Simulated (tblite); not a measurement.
# Frequency calculation, with input and output: C6H9OSi

- system: C6H9OSi, multiplicity 2
- method: GFN2-xTB harmonic vibrations, gas phase (tblite 0.8.0)

It belongs to a series of runs on one base structure; here: H removed from Si.

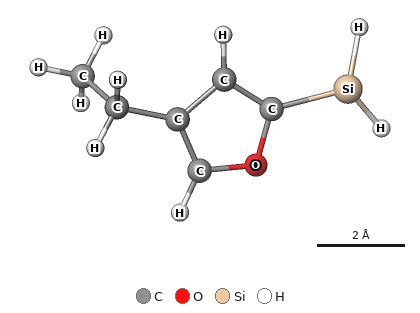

Fig. 1: The structure (ball-and-stick view, seen at a tilt). Bond lengths as drawn: C–C 1.37 to 1.53 Å, C–H 1.07 to 1.09 Å, C–O 1.35 to 1.36 Å, C–Si 1.84 Å and H–Si 1.45 Å.

### Summary

```json
{"quantity": "outcome", "value": "converged"}
{"quantity": "total energy", "value": "−630.3853 eV"}
{"quantity": "zero-point energy", "value": "80.9040 kcal/mol"}
{"quantity": "hardware", "value": "1 CPU thread, shared host"}
{"quantity": "wall time", "value": "0.95 s"}
{"quantity": "peak memory", "value": "0.18 GiB"}
```

### Input
```
{"job": {"kind": "ir", "xc": "GFN2-xTB", "basis": "xTB"}, "charge": 0, "multiplicity": 2}
C     -2.520218     0.549059    -0.014377
C     -1.772737    -0.630456     0.609279
C     -0.310575    -0.544963     0.324932
C      0.393653    -1.214092    -0.634870
O      1.692657    -0.859374    -0.620519
C      1.848882     0.070045     0.363709
Si     3.549613     0.669319     0.704794
C      0.632196     0.283787     0.974837
H     -2.144091     1.488614     0.384202
H     -3.584493     0.482259     0.200174
H     -2.381277     0.555063    -1.093338
H     -1.930751    -0.626560     1.690267
H     -2.165506    -1.566959     0.208368
H      0.092590    -1.946893    -1.357448
H      3.631528     1.904715     1.461050
H      4.518803     0.441769    -0.348204
H      0.442727     0.956696     1.786696
```

The first line tells a small driver script what to run in tblite; the rest is the geometry in Å.

Launched with:
```bash
OMP_NUM_THREADS=1 python <driver script> task.json out
```

### Log
```
mode    cm-1     km/mol
  1      37.7      0.05
  2     100.0      0.77
  3     142.2      1.12
  4     169.5      0.35
  5     195.3      0.59
  6     211.8      0.15
  7     329.5      1.10
  8     346.7     28.77
  9     390.4      0.73
 10     465.9      8.87
 11     501.3     65.96
 12     590.8      3.54
 13     628.0      0.25
 14     680.1      0.69
 15     726.6    177.22
 16     733.3     28.32
 17     799.7      4.76
 18     819.3      5.39
 19     923.8     17.38
 20     966.9     10.96
 21    1039.7      0.50
 22    1062.2      3.03
 23    1083.1      2.95
 24    1092.1     21.59
 25    1116.6      1.34
 26    1199.8      2.49
 27    1219.7     37.27
 28    1244.0      7.00
 29    1322.3      2.60
 30    1380.9     12.78
 31    1408.4      1.31
 32    1444.6      8.33
 33    1480.1      0.85
 34    1499.1      3.10
 35    1505.5      1.68
 36    1587.7     12.39
 37    2364.6    118.45
 38    2391.8    425.15
 39    2970.3     30.10
 40    2984.0     38.21
 41    3031.2     64.95
 42    3033.6     44.05
 43    3038.9     24.74
 44    3162.4     15.62
 45    3172.2     20.21
```

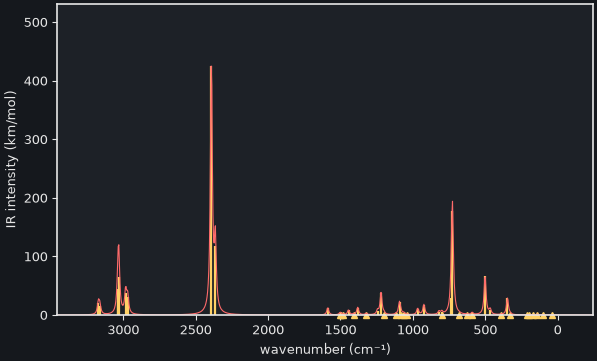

Fig. 2: Harmonic infrared spectrum, unscaled: sticks (degenerate modes added up, dark ones marked on the axis) with a Lorentzian envelope of 16 cm⁻¹ full width, scaled to the tallest stick. 45 modes from 38 to 3172 cm⁻¹, none imaginary. The strongest line is at 2392 cm⁻¹ (425 km/mol).

Hardware used: one thread of Arm Neoverse N1. The machine was shared with other jobs.
